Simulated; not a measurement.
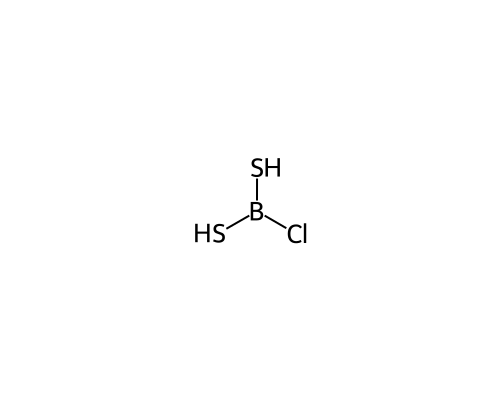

(Drawn from a calculation with the program.)

Question: Write the SMILES.

Answer: SB(S)Cl

Question: What is the molecular formula?

Answer: BClH2S2.

Question: An optimisation with PBE0-D4/def2-TZVP gave a structure of which point group?

Answer: Cs.

Time and hardware: the PBE0-D4/def2-TZVP relaxation behind this (6 atoms in its input) took 15 s (wall time) on 4 threads of Arm Neoverse V1. The host was shared, and the program was a development build.
